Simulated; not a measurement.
B3C2: geometry relaxation

B3C2 (P6/mmm, 5 atoms in the cell), computed with DFT PBE, scalar-relativistic, plane waves, PAW, no spin polarisation.

The structure was made by a generator, so it may or may not be a known phase. Figures and captions count atoms from 1; the log counts them from 0 in places.

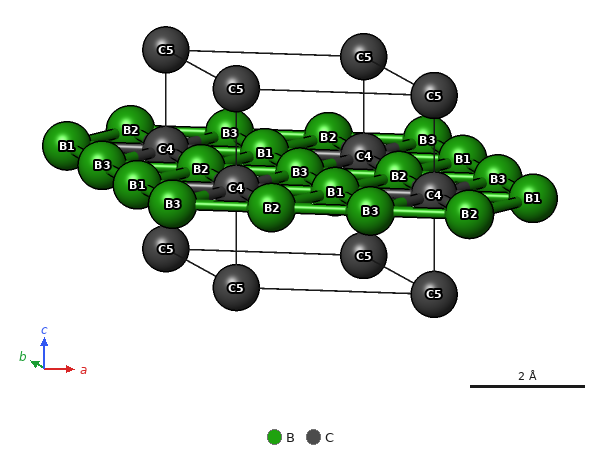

**Figure 1.** The structure as given in the input (ball-and-stick view of the cell of the calculation, seen slightly off an axis; bonded neighbours outside the cell are drawn too; atoms are numbered from 1 in the order of the input). An atom can appear more than once, as a periodic image.

Input
```yaml
crystal:
  lattice:
    - [3.5308575816, 0.0, 0.0]
    - [-1.7654287908, 3.0578123628, 0.0]
    - [0.0, 0.0, 3.5780477415]
  atoms:
    - { symbol: B, position: [0.5, 0.0, 0.5] }
    - { symbol: B, position: [0.0, 0.5, 0.5] }
    - { symbol: B, position: [0.5, 0.5, 0.5] }
    - { symbol: C, position: [0.0, 0.0, 0.5] }
    - { symbol: C, position: [0.0, 0.0, 0.0] }
basis:
  ecutwfc: 420
kpoints:
  mp_grid: { grid: [6, 6, 6] }
hamiltonian:
  xc: pbe
scf:
  occupations: { method: gaussian, width: 0.1 }
  lower_state_search: "off"
output:
  forces: true
  stress: true
  eigenvalues: true
relax:
  adjacent_minimum: "off"
  f_tol: 0.04
  max_steps: 70
  cell: { stress_tol: 0.4 }
```

Launched with:
```bash
dft run input.yaml --threads 1 --pin off --max-ram 2560MiB --backend cpu --events-out ev --progress --plain --runs-dir out
```

What the program printed
```
Engine: dft, x86_64-unknown-linux-gnu
Pseudopotentials: kind: paw
Pseudopotential: B, paw, valence charge 3, recommended cutoff 420 eV (normal), B.paw
Pseudopotential: C, paw, valence charge 4, recommended cutoff 420 eV (normal), C.paw
Functional definition: PBE
  parameter kappa = 0.804
  parameter beta = 0.06672455060314922
  exchange = pbe_x(kappa = kappa, mu = beta*pi^2/3)
  correlation = pbe_c(beta = beta)
Crystal: 5 atoms, lattice volume = 38.631 Å³
Basis set: ecut = 420 eV, 761 PW (Γ), exchange–correlation on 48×48×48 points (8 copies of the dense FFT grid, shifted against one another)
Bands: 14, of which v1, the nominal top of the filled ones, is band 9 counted from 1 (8 counted from 0)
Symmetry: 24 space group operations
Space group: P6/mmm (ITA 191), of the structure as read, at distance tolerance 3.4e-5 Å
k-points: 28 of 216
Non-local potential: B, projectors of the file, l = 0: 2, l = 1: 2, l = 2: 1
Non-local potential: C, projectors of the file, l = 0: 2, l = 1: 2, l = 2: 1
PAW form: soft (Blöchl's): semilocal exchange-correlation on the pseudo side does not see the compensation charge
PAW one-centre angular grid: B, 110 points (default); XC on 64 Gauss nodes
PAW one-centre angular grid: C, 110 points (default); XC on 64 Gauss nodes
Initial density: superposition of atomic densities (neutral atoms: chi_scale 0, normalization atom), corrected by the library's trained network
Initial wavefunctions: pseudopotential atomic-orbital guess
Functional: x = pbe(κ = 0.804, μ = 0.2195149727645171), c = pbe(β = 0.06672455060314922)
SCF iter   1: F=—  HF=-958.578658 eV  |F-HF|=—  |Δ(HF+E_count)|=         —  Δρ=2.10e-2  dr2=1.86e-1  ethr=1.77e-3  ⟨swp⟩=5.1  Hψ=2092  notcnv=0
preconditioner: auto → none  [metal: Δε(μ)=0.075 eV  Ē_g=11.425 eV  σ=0.100 eV  W_gap=0.40  n_scr=8 (ndim 8)  ℏωp=24.6 eV  f_vac=0.000  D(μ)=0.90/eV (n_scr^D=2)  sad-step TF]
SCF iter   2: F=—  HF=-958.553986 eV  |F-HF|=—  |Δ(HF+E_count)|=   2.47e-2  Δρ=1.20e-2  dr2=7.45e-2  ethr=1.09e-3  ⟨swp⟩=1.0  Hψ=616  notcnv=0
SCF iter   3: F=—  HF=-958.537826 eV  |F-HF|=—  |Δ(HF+E_count)|=   1.62e-2  Δρ=1.42e-3  dr2=5.23e-4  ethr=4.38e-4  ⟨swp⟩=2.0  Hψ=594  notcnv=0
SCF iter   4: F=—  HF=-958.537781 eV  |F-HF|=—  |Δ(HF+E_count)|=   4.48e-5  Δρ=1.68e-4  dr2=5.99e-6  ethr=3.08e-6  ⟨swp⟩=2.4  Hψ=584  notcnv=0
SCF iter   5: F=—  HF=-958.537781 eV  |F-HF|=—  |Δ(HF+E_count)|=   9.36e-8  Δρ=2.18e-5  dr2=6.39e-8  ethr=3.53e-8  ⟨swp⟩=2.1  Hψ=592  notcnv=0  defer=2
SCF iter   6: F=-958.537781 eV  HF=-958.537781 eV  |F-HF|=3.45e-9  |Δ(HF+E_count)|=   1.79e-7  Δρ=3.45e-6  dr2=5.07e-9  ethr=3.76e-10  ⟨swp⟩=5.9  Hψ=1810  notcnv=0
SCF 1 converged in 6 iterations: F = -958.537781 eV  dr2 = 5.07e-9
  greatest PAW one-centre occupation: 0.739 electrons in one spin orbital (limit 2), on the C atom at site 4 (counted from 0), in its partial waves of l = 0
relax step   1: F+E_penalty+E_count = -958.53778093 eV  Δ(F+E_penalty+E_count) = +0.000e0 eV  max|allowed force component| = 2.892e-31 eV/Å  Δτ_max = 0.0000 Å  P = +0.374 GPa  Ω = 38.631 Å³  (6 SCF iters, dr2 threshold 1.00e-7 eV, accepted)
Crystal: 5 atoms, lattice volume = 38.762 Å³
Basis set: ecut = 420 eV, 763 PW (Γ), exchange–correlation on 48×48×48 points (8 copies of the dense FFT grid, shifted against one another)
Initial density: handed on by an earlier stage of this run
Initial wavefunctions: those handed on with the density
iter 1 solved again at ethr=1.43e-6 eV; its pass at ethr=3.10e-3 eV (dr2=2.43e-4 eV) is discarded
SCF iter   1: F=—  HF=-958.539952 eV  |F-HF|=—  |Δ(HF+E_count)|=         —  Δρ=8.40e-4  dr2=2.62e-4  ethr=1.43e-6  ⟨swp⟩=2.1  Hψ=2720  notcnv=0
preconditioner: auto → none  [metal: Δε(μ)=0.031 eV  Ē_g=11.362 eV  σ=0.100 eV  W_gap=0.18  n_scr=8 (ndim 8)  ℏωp=24.6 eV  f_vac=0.000  D(μ)=0.98/eV (n_scr^D=8)]
SCF iter   2: F=—  HF=-958.539888 eV  |F-HF|=—  |Δ(HF+E_count)|=   6.36e-5  Δρ=3.50e-4  dr2=4.03e-5  ethr=1.43e-6  ⟨swp⟩=2.0  Hψ=504  notcnv=0
iter 3 did not close the SCF: its close was put off for the readings that it lacked (scf_convergence_deferred on its scf_iter line)
SCF iter   3: F=-958.539880 eV  HF=-958.539880 eV  |F-HF|=5.41e-8  |Δ(HF+E_count)|=   8.14e-6  Δρ=3.96e-5  dr2=2.95e-7  ethr=2.37e-7  ⟨swp⟩=2.0  Hψ=503  notcnv=0
iter 4 did not close the SCF: its close was put off for the readings that it lacked (scf_convergence_deferred on its scf_iter line)
SCF iter   4: F=-958.539880 eV  HF=-958.539880 eV  |F-HF|=6.26e-9  |Δ(HF+E_count)|=   1.48e-7  Δρ=8.95e-6  dr2=2.30e-8  ethr=1.73e-9  ⟨swp⟩=2.0  Hψ=609  notcnv=0
iter 5 did not close the SCF: its close was put off for the readings that it lacked (scf_convergence_deferred on its scf_iter line)
SCF iter   5: F=-958.539880 eV  HF=-958.539880 eV  |F-HF|=2.82e-10  |Δ(HF+E_count)|=   2.62e-9  Δρ=1.74e-6  dr2=5.18e-10  ethr=1.35e-10  ⟨swp⟩=2.1  Hψ=594  notcnv=0
SCF iter   6: F=-958.539880 eV  HF=-958.539880 eV  |F-HF|=2.50e-12  |Δ(HF+E_count)|=  3.90e-10  Δρ=1.33e-7  dr2=7.73e-12  ethr=3.05e-12  ⟨swp⟩=1.0  Hψ=1119  notcnv=0
SCF 2 converged in 6 iterations: F = -958.539880 eV  dr2 = 7.73e-12
  greatest PAW one-centre occupation: 0.740 electrons in one spin orbital (limit 2), on the C atom at site 4 (counted from 0), in its partial waves of l = 0
relax step   2: F+E_penalty+E_count = -958.53988010 eV  Δ(F+E_penalty+E_count) = -2.099e-3 eV  max|allowed force component| = 3.418e-30 eV/Å  Δτ_max = 0.0000 Å  P = +0.122 GPa  Ω = 38.762 Å³  energy of the carried Pulay correction = -3.410e-4 eV  (6 SCF iters, dr2 threshold 5.00e-7 eV, accepted)
Crystal: 5 atoms, lattice volume = 38.916 Å³
iter 1 solved again at ethr=2.79e-6 eV; its pass at ethr=3.10e-3 eV (dr2=4.73e-4 eV) is discarded
SCF iter   1: F=—  HF=-958.540777 eV  |F-HF|=—  |Δ(HF+E_count)|=         —  Δρ=1.22e-3  dr2=5.12e-4  ethr=2.79e-6  ⟨swp⟩=2.1  Hψ=2727  notcnv=0
preconditioner: auto → none  [metal: Δε(μ)=0.063 eV  Ē_g=11.350 eV  σ=0.100 eV  W_gap=0.34  n_scr=8 (ndim 8)  ℏωp=24.5 eV  f_vac=0.000  D(μ)=0.86/eV (n_scr^D=2)]
SCF iter   2: F=—  HF=-958.540654 eV  |F-HF|=—  |Δ(HF+E_count)|=   1.24e-4  Δρ=5.15e-4  dr2=7.85e-5  ethr=2.79e-6  ⟨swp⟩=2.0  Hψ=511  notcnv=0
SCF iter   3: F=—  HF=-958.540639 eV  |F-HF|=—  |Δ(HF+E_count)|=   1.46e-5  Δρ=5.95e-5  dr2=7.24e-7  ethr=4.62e-7  ⟨swp⟩=2.1  Hψ=527  notcnv=0
iter 4 did not close the SCF: its close was put off for the readings that it lacked (scf_convergence_deferred on its scf_iter line)
SCF iter   4: F=-958.540639 eV  HF=-958.540639 eV  |F-HF|=4.86e-9  |Δ(HF+E_count)|=   2.24e-7  Δρ=1.42e-5  dr2=4.50e-8  ethr=4.26e-9  ⟨swp⟩=2.2  Hψ=625  notcnv=0
iter 5 did not close the SCF: its close was put off for the readings that it lacked (scf_convergence_deferred on its scf_iter line)
SCF iter   5: F=-958.540639 eV  HF=-958.540639 eV  |F-HF|=5.77e-10  |Δ(HF+E_count)|=   1.73e-8  Δρ=2.28e-6  dr2=8.90e-10  ethr=2.65e-10  ⟨swp⟩=2.2  Hψ=599  notcnv=0
SCF iter   6: F=-958.540639 eV  HF=-958.540639 eV  |F-HF|=1.36e-12  |Δ(HF+E_count)|=  7.80e-10  Δρ=1.73e-7  dr2=9.52e-12  ethr=5.23e-12  ⟨swp⟩=1.0  Hψ=1156  notcnv=0
SCF 3 converged in 6 iterations: F = -958.540639 eV  dr2 = 9.52e-12
relax step   3: F+E_penalty+E_count = -958.54063934 eV  Δ(F+E_penalty+E_count) = -7.592e-4 eV  max|allowed force component| = 2.209e-30 eV/Å  Δτ_max = 0.0000 Å  P = -0.087 GPa  Ω = 38.916 Å³  energy of the carried Pulay correction = -7.280e-4 eV  (6 SCF iters, dr2 threshold 5.00e-7 eV, accepted)
Basis set: ecut = 420 eV, 763 PW (Γ), exchange–correlation on 48×48×50 points (8 copies of the dense FFT grid, shifted against one another)
Initial wavefunctions: pseudopotential atomic-orbital guess (no wavefunctions were taken with the density)
iter 1 solved again at ethr=3.06e-8 eV; its pass at ethr=3.10e-3 eV (dr2=5.21e-6 eV) is discarded
SCF iter   1: F=—  HF=-958.541359 eV  |F-HF|=—  |Δ(HF+E_count)|=         —  Δρ=5.32e-5  dr2=1.23e-7  ethr=3.06e-8  ⟨swp⟩=3.7  Hψ=3298  notcnv=0
preconditioner: auto → none  [metal: Δε(μ)=0.062 eV  Ē_g=11.352 eV  σ=0.100 eV  W_gap=0.33  n_scr=8 (ndim 8)  ℏωp=24.5 eV  f_vac=0.000  D(μ)=0.86/eV (n_scr^D=2)]
SCF iter   2: F=—  HF=-958.541360 eV  |F-HF|=—  |Δ(HF+E_count)|=   1.02e-6  Δρ=2.71e-5  dr2=2.98e-8  ethr=7.24e-10  ⟨swp⟩=2.5  Hψ=608  notcnv=0
iter 3 did not close the SCF: its close was put off for the readings that it lacked (scf_convergence_deferred on its scf_iter line)
SCF iter   3: F=-958.541360 eV  HF=-958.541360 eV  |F-HF|=2.19e-10  |Δ(HF+E_count)|=   2.48e-7  Δρ=1.56e-6  dr2=4.60e-10  ethr=1.75e-10  ⟨swp⟩=2.0  Hψ=629  notcnv=0
iter 4 did not close the SCF: its close was put off for the readings that it lacked (scf_convergence_deferred on its scf_iter line)
SCF iter   4: F=-958.541360 eV  HF=-958.541360 eV  |F-HF|=5.91e-12  |Δ(HF+E_count)|=  3.99e-10  Δρ=2.81e-7  dr2=1.25e-11  ethr=2.71e-12  ⟨swp⟩=2.1  Hψ=605  notcnv=0
iter 5 did not close the SCF: its close was put off for the readings that it lacked (scf_convergence_deferred on its scf_iter line)
SCF iter   5: F=-958.541360 eV  HF=-958.541360 eV  |F-HF|=0.00e0  |Δ(HF+E_count)|=  9.55e-12  Δρ=3.16e-8  dr2=2.44e-13  ethr=1.00e-12  ⟨swp⟩=1.0  Hψ=392  notcnv=0
iter 6 did not close the SCF: its close was put off for the readings that it lacked (scf_convergence_deferred on its scf_iter line)
SCF iter   6: F=-958.541360 eV  HF=-958.541360 eV  |F-HF|=2.27e-13  |Δ(HF+E_count)|=    0.00e0  Δρ=7.20e-9  dr2=9.08e-15  ethr=1.00e-12  ⟨swp⟩=1.0  Hψ=392  notcnv=0
SCF iter   7: F=-958.541360 eV  HF=-958.541360 eV  |F-HF|=0.00e0  |Δ(HF+E_count)|=  2.27e-13  Δρ=1.63e-9  dr2=9.32e-16  ethr=1.00e-12  ⟨swp⟩=1.0  Hψ=896  notcnv=0
SCF 4 converged in 7 iterations: F = -958.541360 eV  dr2 = 9.32e-16
relax step   4: F+E_penalty+E_count = -958.54136003 eV  Δ(F+E_penalty+E_count) = -7.207e-4 eV  max|allowed force component| = 2.682e-30 eV/Å  Δτ_max = 0.0000 Å  P = -0.070 GPa  Ω = 38.916 Å³  stress off target by 1.68e-1 GPa  SCF on the basis re-selected at this cell (its energy is not comparable with the rows above)  (7 SCF iters)
```

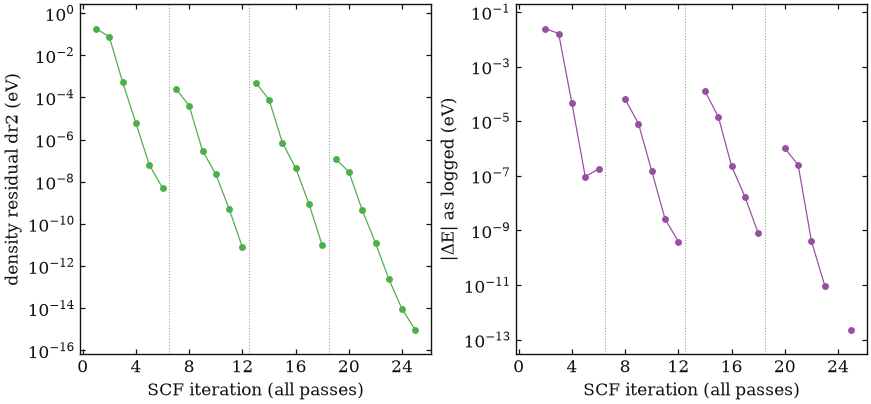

**Figure 2.** Convergence of the self-consistent field: density residual dr2 and size of the energy change against the SCF iteration. The dotted lines part the SCF passes of the relaxation: geometry steps, rejected trials and re-solves on a re-selected basis. The passes take 6, 6, 6 and 7 iterations.

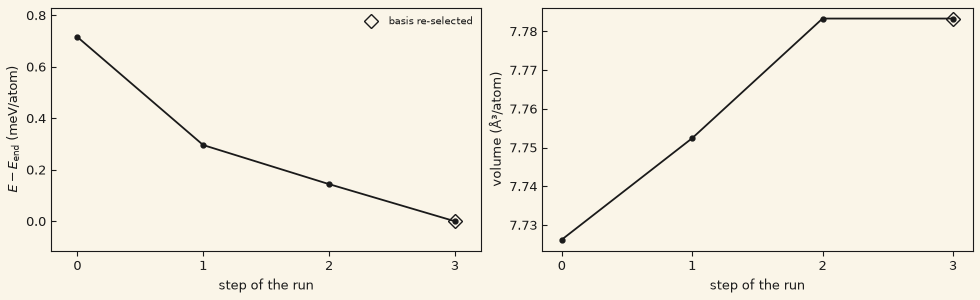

**Figure 3.** Progress of the relaxation, step by step (the first geometry is step 0 here and step 1 in the log).

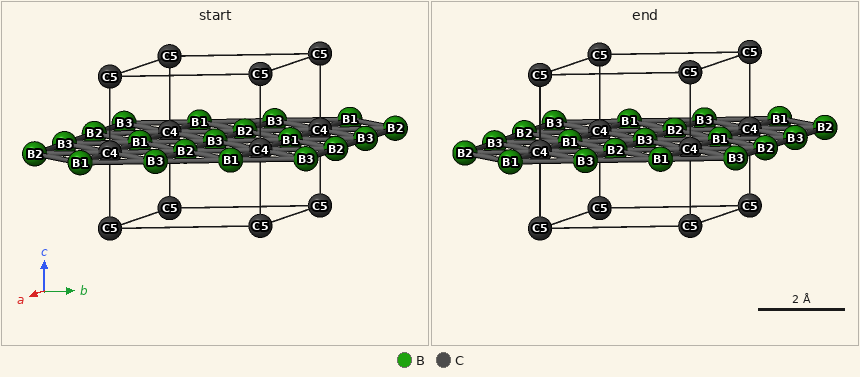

**Figure 4.** Before (left) and after (right) the relaxation, at one scale (ball-and-stick view of the cell of the calculation, with bonded neighbours outside it, seen slightly off an axis). The energy falls by 0.6 meV per atom in 2 geometry steps. All forces vanish by symmetry, so only the cell relaxes. The pressure goes from 0.37 to −0.07 GPa. No atom moves by more than 0.005 Å relative to the cell. Cell: a = b 3.531 → 3.525 Å (−0.2 %), c 3.578 → 3.616 Å (+1.1 %). Volume +0.7 %. The space group stays P6/mmm (No. 191). A last SCF at the same geometry on a re-selected plane-wave basis shifts the energy by −0.1 meV per atom. (Atoms are counted from 1 in the order of the input.)

```
basis re-selected at this cell: Δ(F+E_penalty+E_count) = -7.207e-4 eV, ΔP = +0.017 GPa vs the last step (what re-selecting the basis moved, of the pressure what is left beyond the Pulay correction that the steps carried, after the strain that the cell walked since its last selection, with what the two solves' SCF thresholds leave and, on support functions, any second-order correction that the steps lacked; it is no measure of the basis error at this ecutwfc). The dense FFT grid was sized anew with the basis: this SCF ran on 24×24×25 points, the steps before it on 24×24×24, so part of this shift can come from that change (see relax.cell in the input reference). This SCF's stress stands 1.68e-1 GPa from its target on what of the cell is left free (relax.cell.stress_tol is 4.00e-1 GPa) and its largest allowed force component is 2.68e-30 eV/Å (relax.f_tol is 4.00e-2 eV/Å): within both
SCF converged after 7 iterations
Free energy (F): -958.541360 eV
Harris-Foulkes:  -958.541360 eV  (|F-HF|=0.00e0)
Internal energy: -958.537040 eV  (E = F + TS)
E sigma→0 (E₀):  -958.539200 eV
Entropy (-TS):   -0.004320 eV (-0.864 meV/atom)
Fermi energy:    9.497097 eV
--- Per-component energies (eV) ---
  E_band       = 24.778421
  E_kinetic    = 315.192465
  E_local      = -298.386528  (includes V_loc(G=0)·N_el)
  E_nonlocal   = 88.342651
  E_hartree    = 83.779248
  E_xc         = -189.622869
  E_vxc        = -229.862342  (∫ρ·V_xc dr)
  E_paw        = -431.576830  (= ΣΔE_a)
  E_vpaw       = -18.066321  (= ΣTr[D̂ρ^β])
  E_aug_tail   = 0.000000  (compensation charges beyond the density's cutoff)
  E_ewald      = -526.265178
  E_smearing   = -0.004320  (= −TS)
  E_closure    = -0.000000  (closes the sum)
  Σ components = -958.541360   (vs F -958.541360, Δ=0.00e0)
--- Forces (eV/Å), atoms counted from 1 ---
  atom   1  B      0.00000000     0.00000000    -0.00000000
  atom   2  B     -0.00000000     0.00000000     0.00000000
  atom   3  B      0.00000000    -0.00000000    -0.00000000
  atom   4  C      0.00000000     0.00000000     0.00000000
  atom   5  C     -0.00000000    -0.00000000     0.00000000
  max |Σ_I F_I| component: 2.89e-30 eV/Å
--- Stress (GPa, compression-positive) ---
       -0.020801      -0.000000      -0.000000
        0.000000      -0.020801      -0.000000
       -0.000000      -0.000000      -0.167800
  P = ⅓ Tr σ = -0.0698 GPa (-0.698 kbar)
--- Band table (eV; the first three rows and the last of 28) ---
  k-point 0: bands = ["-9.3961", "-0.1801", "-0.1801", "0.3863", "1.3446", "1.7321", "5.5707", "9.7166", "9.8781", "9.8781", "10.8855", "10.8855", "15.2952", "15.2952"]
  k-point 1: bands = ["-9.2492", "-1.3050", "-0.1041", "-0.1041", "1.3687", "3.2789", "6.3113", "9.3702", "10.0018", "10.0018", "10.4019", "10.4019", "14.9151", "14.9151"]
  k-point 2: bands = ["-8.9036", "-2.9781", "0.0569", "0.0569", "1.4174", "4.3156", "7.9083", "9.5553", "9.5553", "9.5698", "10.2955", "10.2955", "14.1705", "14.1705"]
  k-point 27: bands = ["-6.7884", "-3.4200", "-3.4200", "-2.1017", "4.4445", "4.4445", "5.5934", "5.5934", "10.6723", "12.8702", "13.2786", "13.2786", "15.3983", "15.8562"]
--- Relaxed structure (3 steps of the walk, 3 accepted, 1 SCFs on fresh bases) ---
  F+E_penalty+E_count = -958.54136003 eV   max|allowed force component| = 2.682e-30 eV/Å   (the final SCF, on the basis selected at the relaxed cell)
  cell:  # Å, volume = 38.9165 Å³
    - [3.525007052091292, 0.0, 0.0]
    - [-1.762503526045646, 3.0527456556303547, 0.0]
    - [0.0, 0.0, 3.616452549400288]
  atoms:
    - { symbol: B, position: [0.49999999999999994, 4.100515309993751e-38, 0.5] }
    - { symbol: B, position: [0.0, 0.49999999999999994, 0.5] }
    - { symbol: B, position: [0.49999999999999994, 0.49999999999999994, 0.5] }
    - { symbol: C, position: [2.7468244146607013e-39, 4.100515309993751e-38, 0.5] }
    - { symbol: C, position: [-5.876090523524557e-38, -8.201030619987502e-38, 0.0] }
```

Trajectory as extended XYZ (Å, eV, eV/Å), 4 frames, from step=1 to step=4
```
5
Lattice="3.5309 0.0000 0.0000 -1.7654 3.0578 0.0000 0.0000 0.0000 3.5780" Properties=species:S:1:pos:R:3:forces:R:3 step=1 energy=-958.53778 pressure_GPa=0.37
B     1.7654    0.0000    1.7890    0.0000   0.0000   0.0000
B    -0.8827    1.5289    1.7890    0.0000   0.0000   0.0000
B     0.8827    1.5289    1.7890    0.0000   0.0000   0.0000
C     0.0000    0.0000    1.7890    0.0000   0.0000   0.0000
C     0.0000    0.0000    0.0000    0.0000   0.0000   0.0000
5
Lattice="3.5289 0.0000 0.0000 -1.7645 3.0561 0.0000 0.0000 0.0000 3.5941" Properties=species:S:1:pos:R:3:forces:R:3 step=2 energy=-958.53988 pressure_GPa=0.12
B     1.7645    0.0000    1.7971    0.0000   0.0000   0.0000
B    -0.8822    1.5281    1.7971    0.0000   0.0000   0.0000
B     0.8822    1.5281    1.7971    0.0000   0.0000   0.0000
C     0.0000    0.0000    1.7971    0.0000   0.0000   0.0000
C     0.0000    0.0000    0.0000    0.0000   0.0000   0.0000
5
Lattice="3.5250 0.0000 0.0000 -1.7625 3.0527 0.0000 0.0000 0.0000 3.6165" Properties=species:S:1:pos:R:3:forces:R:3 step=3 energy=-958.54064 pressure_GPa=-0.09
B     1.7625    0.0000    1.8082    0.0000   0.0000   0.0000
B    -0.8813    1.5264    1.8082    0.0000   0.0000   0.0000
B     0.8813    1.5264    1.8082    0.0000   0.0000   0.0000
C     0.0000    0.0000    1.8082    0.0000   0.0000   0.0000
C     0.0000    0.0000    0.0000    0.0000   0.0000   0.0000
5
Lattice="3.5250 0.0000 0.0000 -1.7625 3.0527 0.0000 0.0000 0.0000 3.6165" Properties=species:S:1:pos:R:3:forces:R:3 step=4 energy=-958.54136 pressure_GPa=-0.07
B     1.7625    0.0000    1.8082    0.0000   0.0000   0.0000
B    -0.8813    1.5264    1.8082    0.0000   0.0000   0.0000
B     0.8813    1.5264    1.8082    0.0000   0.0000   0.0000
C     0.0000    0.0000    1.8082    0.0000   0.0000   0.0000
C     0.0000    0.0000    0.0000    0.0000   0.0000   0.0000
```

Results in brief

```csv
quantity,value
outcome,converged
space group (tolerance 0.01 Å),P6/mmm (191)
electrons treated,17
free energy,−958.5414 eV
Fermi energy,9.497 eV
gap on the k-point mesh,none (metallic)
pressure,−0.07 GPa
final volume,38.92 Å³
largest force (length of the vector) at the end,under 0.001 eV/Å
final cell,"a = 3.525 Å, b = 3.525 Å, c = 3.616 Å, α = 90.00°, β = 90.00°, γ = 120.00°"
hardware,"1 thread of Intel Xeon @ 2.50GHz (Skylake/Cascade Lake), 189 GiB of memory available, shared host"
wall time,8.8 s
peak memory,0.32 GiB
```
